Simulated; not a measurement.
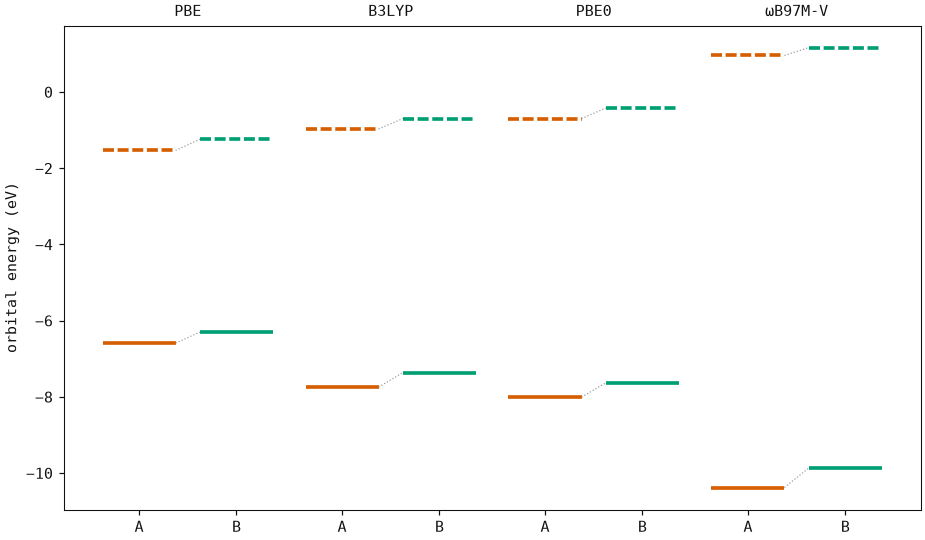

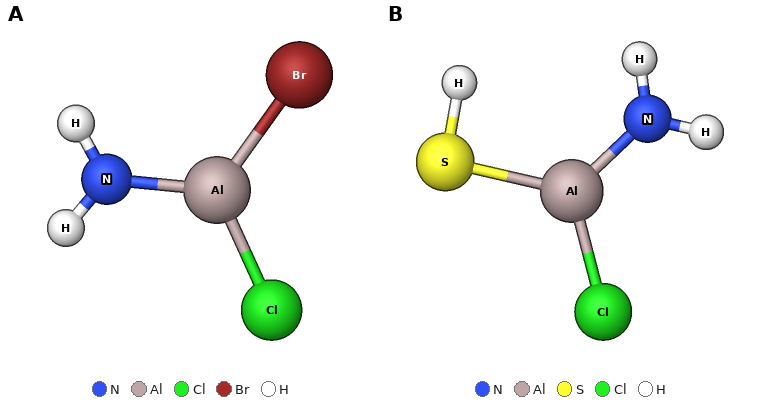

One change: A, AlNH₂BrCl (SMILES [NH2][Al]([Cl])[Br]), becomes B, AlNH₃SCl (SMILES [NH2][Al]([SH])[Cl]). Br on Al is replaced by SH. HOMO (solid) and LUMO (dashed) computed in def2-TZVPP at PBE0-D4/def2-TZVP geometries, both minima by their frequencies, gas phase. Empty levels above zero depend strongly on the basis.

What does the change do to HOMO and LUMO?

PBE: the HOMO rises by 0.29 eV, the LUMO rises by 0.30 eV, and the separation goes from 5.06 to 5.06 eV. B3LYP: the HOMO rises by 0.38 eV, the LUMO rises by 0.27 eV, and the separation goes from 6.78 to 6.66 eV. PBE0: the HOMO rises by 0.38 eV, the LUMO rises by 0.28 eV, and the separation goes from 7.31 to 7.21 eV. ωB97M-V: the HOMO rises by 0.52 eV, the LUMO rises by 0.21 eV, and the separation goes from 11.34 to 11.03 eV.

Do the functionals agree on the effect?

They agree on the direction for both levels; the HOMO shift lies between 0.29 and 0.52 eV and the LUMO shift between 0.21 and 0.30 eV, while the separations themselves differ by up to 6.3 eV between functionals.
